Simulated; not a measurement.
# Al: geometry relaxation

System: Al (Fm-3m, 1 atom in the cell).
Method: DFT, LDA, PAW with the program's default frozen-core files, scalar-relativistic, no spin polarisation.

The structure was built on a prototype by a generator; it need not be a known phase. It belongs to a series of runs on one base structure; here: bulk cell relaxed.

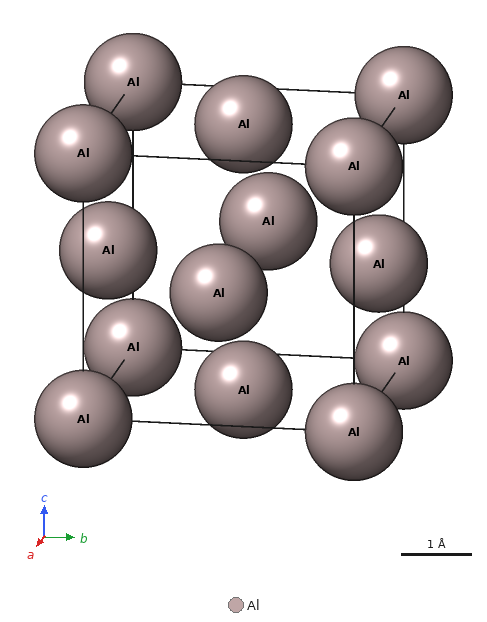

The input geometry (spheres-only view of the cell 4 times as large as that of the calculation, set on its symmetry axes, seen slightly off an axis).

Input file
```yaml
crystal:
  lattice:
    - [0.0, 1.9915896829, 1.9915896829]
    - [1.9915896829, 0.0, 1.9915896829]
    - [1.9915896829, 1.9915896829, 0.0]
  atoms:
    - { symbol: Al, position: [0.0, 0.0, 0.0] }
kpoints:
  mp_grid: { grid: [19, 19, 19] }
scf:
  occupations: { method: fermi_dirac, width: 0.08 }
hamiltonian:
  xc: lda
  pseudopotentials: { kind: paw }
output:
  forces: true
  stress: true
  write_density: true
  write_potential: true
  elf: true
  volumetric_format: npy
relax:
  f_tol: 0.005
  max_steps: 40
  cell: {}
```

Machine: 1 thread of Arm Neoverse V2, 128 GiB of memory available, shared host.

Run as:
```bash
dft run input.yaml --threads 1 --pin off --max-ram 3584MiB --backend cpu --events-out ev --progress --plain --runs-dir out
```

The program's output
```
Engine: dft, aarch64-unknown-linux-gnu
Pseudopotentials: kind: paw
Pseudopotential: Al, paw, valence charge 3, recommended cutoff 420 eV (normal), Al.paw
Functional definition: SPW92
  exchange = slater_x
  correlation = pw_c
Crystal: 1 atoms, lattice volume = 15.799 Å³
Basis set: ecut = 420 eV, 331 PW (Γ)
Bands: 6, of which v1, the nominal top of the filled ones, is band 2 counted from 1 (1 counted from 0)
Symmetry: 48 space group operations
Space group: Fm-3m (ITA 225), of the structure as read, at distance tolerance 2.5e-5 Å
k-points: 220 of 6859
Non-local potential: Al, projectors of the file, l = 0: 2, l = 1: 2, l = 2: 1
PAW form: soft (Blöchl's): semilocal exchange-correlation on the pseudo side does not see the compensation charge
PAW frozen core: Al, regenerated for the run's functional, and the local potential with it (the file was generated under x = pbe(κ = 0.804, μ = 0.2195149727645171), c = pbe(β = 0.06672455060314922))
PAW one-centre angular grid: Al, 110 points (default); XC on 64 Gauss nodes
Initial density: superposition of atomic densities (neutral atoms: chi_scale 0, normalization atom), corrected by the library's trained network
Initial wavefunctions: pseudopotential atomic-orbital guess
Functional: x = slater, c = lda
SCF iter   1: F=—  HF=-512.879310 eV  |F-HF|=—  |Δ(HF+E_count)|=         —  Δρ=3.42e-3  dr2=1.73e-3  ethr=1.77e-3  ⟨swp⟩=4.8  Hψ=11655  notcnv=0
preconditioner: auto → none  [metal: Δε(μ)=0.060 eV  Ē_g=13.485 eV  σ=0.080 eV  W_gap=0.19  n_scr=0 (ndim 8)  ℏωp=16.2 eV  f_vac=0.000  D(μ)=0.51/eV (n_scr^D=0)]
SCF iter   2: F=—  HF=-512.878684 eV  |F-HF|=—  |Δ(HF+E_count)|=   6.26e-4  Δρ=1.55e-3  dr2=3.44e-4  ethr=5.78e-5  ⟨swp⟩=1.0  Hψ=3082  notcnv=0  defer=2
SCF iter   3: F=—  HF=-512.878539 eV  |F-HF|=—  |Δ(HF+E_count)|=   1.45e-4  Δρ=4.20e-5  dr2=1.25e-7  ethr=1.15e-5  ⟨swp⟩=2.0  Hψ=1566  notcnv=0  defer=2
SCF iter   4: F=—  HF=-512.878539 eV  |F-HF|=—  |Δ(HF+E_count)|=   4.55e-9  Δρ=5.09e-6  dr2=2.10e-9  ethr=4.18e-9  ⟨swp⟩=1.1  Hψ=1275  notcnv=0  defer=2
iter 5 did not close the SCF: its close was put off for the readings that it lacked (scf_convergence_deferred on its scf_iter line)
SCF iter   5: F=-512.878539 eV  HF=-512.878539 eV  |F-HF|=0.00e0  |Δ(HF+E_count)|=  8.47e-10  Δρ=1.01e-7  dr2=1.08e-12  ethr=7.01e-11  ⟨swp⟩=1.8  Hψ=1463  notcnv=0  defer=2
SCF iter   6: F=-512.878539 eV  HF=-512.878539 eV  |F-HF|=2.27e-13  |Δ(HF+E_count)|=  4.55e-13  Δρ=5.54e-9  dr2=4.41e-15  ethr=1.00e-12  ⟨swp⟩=3.0  Hψ=3826  notcnv=0
SCF 1 converged in 6 iterations: F = -512.878539 eV  dr2 = 4.41e-15
  greatest PAW one-centre occupation: 0.457 electrons in one spin orbital (limit 2), on the Al atom at site 0 (counted from 0), in its partial waves of l = 0
relax step   1: F+E_penalty+E_count = -512.87853929 eV  Δ(F+E_penalty+E_count) = +0.000e0 eV  max|allowed force component| = 0.000e0 eV/Å  Δτ_max = 0.0000 Å  P = +0.022 GPa  Ω = 15.799 Å³  (6 SCF iters, accepted)
Initial density: handed on by an earlier stage of this run
Initial wavefunctions: pseudopotential atomic-orbital guess (no wavefunctions were taken with the density)
iter 1 solved again at ethr=2.85e-9 eV; its pass at ethr=3.10e-3 eV (dr2=8.55e-8 eV) is discarded
SCF iter   1: F=—  HF=-512.878539 eV  |F-HF|=—  |Δ(HF+E_count)|=         —  Δρ=7.95e-9  dr2=8.59e-15  ethr=2.85e-9  ⟨swp⟩=3.3  Hψ=15867  notcnv=0
eigensolver tolerance schedule: the retry pair's looser diagonalisation over-reported the residual by 9950283.40 of it (diagonalisation noise at an unbounded share of the residual, at the tolerance the schedule requests for it); recorded, not acted on — ethr = c·dr2/N_el stays at c = 1.0e-1
preconditioner: auto → none  [metal: Δε(μ)=0.053 eV  Ē_g=13.490 eV  σ=0.080 eV  W_gap=0.16  n_scr=0 (ndim 8)  ℏωp=16.2 eV  f_vac=0.000  D(μ)=0.51/eV (n_scr^D=0)]
SCF iter   2: F=-512.878539 eV  HF=-512.878539 eV  |F-HF|=1.14e-13  |Δ(HF+E_count)|=  3.64e-11  Δρ=2.69e-9  dr2=8.94e-16  ethr=1.00e-12  ⟨swp⟩=5.5  Hψ=6047  notcnv=0
SCF 2 converged in 2 iterations: F = -512.878539 eV  dr2 = 8.94e-16
relax step   2: F+E_penalty+E_count = -512.87853929 eV  Δ(F+E_penalty+E_count) = -1.137e-13 eV  max|allowed force component| = 0.000e0 eV/Å  Δτ_max = 0.0000 Å  P = +0.022 GPa  Ω = 15.799 Å³  stress off target by 2.20e-2 GPa  SCF on the basis re-selected at this cell (its energy is not comparable with the rows above)  (2 SCF iters)
basis re-selected at this cell: Δ(F+E_penalty+E_count) = -1.137e-13 eV, ΔP = +0.000 GPa vs the last step (what re-selecting the basis moved, of the pressure what is left beyond the Pulay correction that the steps carried, after the strain that the cell walked since its last selection, with what the two solves' SCF thresholds leave and, on support functions, any second-order correction that the steps lacked; it is no measure of the basis error at this ecutwfc). This SCF's stress stands 2.20e-2 GPa from its target on what of the cell is left free (relax.cell.stress_tol is 5.00e-2 GPa) and its largest allowed force component is 0.00e0 eV/Å (relax.f_tol is 5.00e-3 eV/Å): within both
SCF converged after 2 iterations
Free energy (F): -512.878539 eV
Harris-Foulkes:  -512.878539 eV  (|F-HF|=1.14e-13)
Internal energy: -512.868138 eV  (E = F + TS)
E sigma→0 (E₀):  -512.873338 eV
Entropy (-TS):   -0.010402 eV (-10.402 meV/atom)
Fermi energy:    8.205941 eV
--- Per-component energies (eV) ---
  E_band       = 11.010521
  E_kinetic    = 23.515465
  E_local      = 9.951141  (includes V_loc(G=0)·N_el)
  E_nonlocal   = 11.026590
  E_hartree    = 0.107617
  E_xc         = -39.621139
  E_vxc        = -29.657727  (∫ρ·V_xc dr)
  E_paw        = -443.316938  (= ΣΔE_a)
  E_vpaw       = -4.040178  (= ΣTr[D̂ρ^β])
  E_aug_tail   = -0.000004  (compensation charges beyond the density's cutoff)
  E_ewald      = -74.586585
  E_core_change = 0.055717  (= ΣΔE_core)
  E_smearing   = -0.010402  (= −TS)
  E_closure    = 0.000000  (closes the sum)
  Σ components = -512.878539   (vs F -512.878539, Δ=0.00e0)
--- Forces (eV/Å), atoms counted from 1 ---
  atom   1  Al     0.00000000     0.00000000     0.00000000
  max |Σ_I F_I| component: 3.60e-33 eV/Å
--- Stress (GPa, compression-positive) ---
        0.022034       0.000000       0.000000
        0.000000       0.022034       0.000000
        0.000000      -0.000000       0.022034
  P = ⅓ Tr σ = 0.0220 GPa (0.220 kbar)
--- Band table (eV; the first three rows and the last of 220) ---
  k-point 0: bands = ["-3.2047", "20.8837", "20.8837", "20.8837", "22.6636", "22.6636"]
  k-point 1: bands = ["-3.1274", "19.5462", "20.6379", "20.6379", "23.0271", "23.0271"]
  k-point 2: bands = ["-2.8957", "17.4510", "20.1887", "20.1887", "23.3060", "23.8059"]
  k-point 219: bands = ["7.1072", "7.1195", "8.4752", "9.7917", "23.2504", "24.9164"]
--- Relaxed structure (1 steps of the walk, 1 accepted, 1 SCFs on fresh bases) ---
  F+E_penalty+E_count = -512.87853929 eV   max|allowed force component| = 0.000e0 eV/Å   (the final SCF, on the basis selected at the relaxed cell)
  cell:  # Å, volume = 15.7990 Å³
    - [0.0, 1.9915896829, 1.9915896829]
    - [1.9915896829, 0.0, 1.9915896829]
    - [1.9915896829, 1.9915896829, 0.0]
  atoms:
    - { symbol: Al, position: [0.0, 0.0, 0.0] }
```

File rho_z.tsv
```
# z_ang	rho[e/angstrom^3]
# format = dft-planar-average/11
# lattice	0.000000000	1.991589683	1.991589683
# lattice	1.991589683	0.000000000	1.991589683
# lattice	1.991589683	1.991589683	0.000000000
# sites	1
# site	13	0.000000000	0.000000000	0.000000000
0.000000	1.881856e-1
0.140827	1.883356e-1
0.281653	1.888351e-1
0.422480	1.898360e-1
0.563307	1.913133e-1
0.704133	1.926567e-1
0.844960	1.929210e-1
0.985787	1.916219e-1
1.126613	1.892352e-1
1.267440	1.869769e-1
1.408267	1.860596e-1
1.549093	1.869769e-1
1.689920	1.892352e-1
1.830747	1.916219e-1
1.971573	1.929210e-1
2.112400	1.926567e-1
2.253227	1.913133e-1
2.394053	1.898360e-1
2.534880	1.888351e-1
2.675706	1.883356e-1
```

File v_z.tsv
```
# z_ang	v_es[eV]	v_tot[eV]
# format = dft-planar-average/11
# xc	lda
# density_cutoff_ev	1680
# datasets	Al=:simpson_from_first_knot:soft:shift=-2310594
# lattice	0.000000000	1.991589683	1.991589683
# lattice	1.991589683	0.000000000	1.991589683
# lattice	1.991589683	1.991589683	0.000000000
# sites	1
# site	13	0.000000000	0.000000000	0.000000000
0.000000	4.740935e-1	-1.095806e1
0.140827	5.045772e-1	-1.085631e1
0.281653	6.190796e-1	-1.052919e1
0.422480	8.982034e-1	-9.915573e0
0.563307	1.477677e0	-8.939505e0
0.704133	2.470255e0	-7.578843e0
0.844960	3.835117e0	-5.945697e0
0.985787	5.315720e0	-4.301878e0
1.126613	6.554394e0	-2.967972e0
1.267440	7.308206e0	-2.161864e0
1.408267	7.546108e0	-1.907353e0
1.549093	7.308206e0	-2.161864e0
1.689920	6.554394e0	-2.967972e0
1.830747	5.315720e0	-4.301878e0
1.971573	3.835117e0	-5.945697e0
2.112400	2.470255e0	-7.578843e0
2.253227	1.477677e0	-8.939505e0
2.394053	8.982034e-1	-9.915573e0
2.534880	6.190796e-1	-1.052919e1
2.675706	5.045772e-1	-1.085631e1
```

Trajectory as extended XYZ (Å, eV, eV/Å), 2 frames, from step=1 to step=2
```
1
Lattice="0.0000 1.9916 1.9916 1.9916 0.0000 1.9916 1.9916 1.9916 0.0000" Properties=species:S:1:pos:R:3:forces:R:3 step=1 energy=-512.87854 pressure_GPa=0.02
Al    0.0000    0.0000    0.0000    0.0000   0.0000   0.0000
1
Lattice="0.0000 1.9916 1.9916 1.9916 0.0000 1.9916 1.9916 1.9916 0.0000" Properties=species:S:1:pos:R:3:forces:R:3 step=2 energy=-512.87854 pressure_GPa=0.02
Al    0.0000    0.0000    0.0000    0.0000   0.0000   0.0000
```

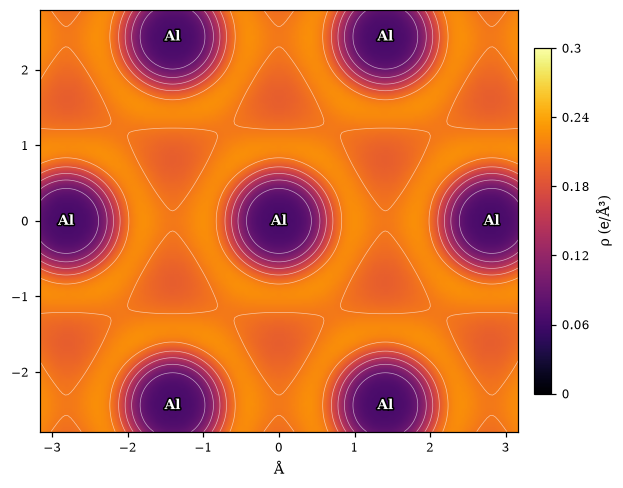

Valence pseudo-density on the (111) plane of the conventional cell. Al–Al (2.82 Å): the density is about 0.21 e/Å³ at the midpoint. Away from the nuclei the density in this plane falls to 0.19 e/Å³ at its lowest. In a PAW calculation such maps are meaningful between the atoms, not at the nuclei.

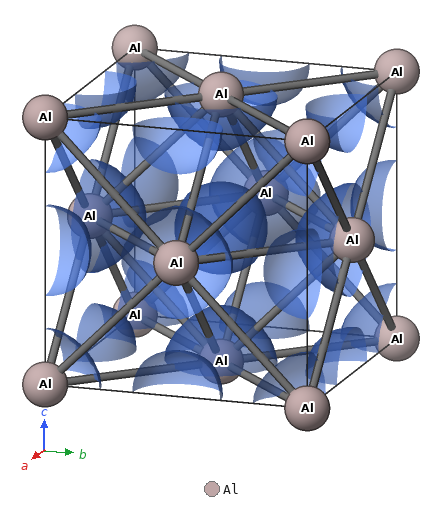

Isosurface of the ELF at 0.4 (blue), seen slightly off an axis. Only the valence region is drawn (cores and ρ < 0.01 e/Å³ removed). Sticks mark near contacts. The outline is the cell set on symmetry axes. Along the contacts the grid gives the following. Al–Al (2.82 Å): the ELF is about 0.60 at the midpoint (nearly free electrons, as in a simple metal).

Summary

| quantity | value |
| --- | --- |
| outcome | converged |
| space group (tolerance 0.01 Å) | Fm-3m (225) |
| electrons treated | 3 |
| free energy | −512.8785 eV |
| Fermi energy | 8.206 eV |
| pressure | 0.02 GPa |
| final volume | 15.80 Å³ |
| largest force (length of the vector) at the end | under 0.001 eV/Å |
| final cell | a = 2.817 Å, b = 2.817 Å, c = 2.817 Å, α = 60.00°, β = 60.00°, γ = 60.00° |
| wall time | 2.7 s |
| peak memory | 0.28 GiB |
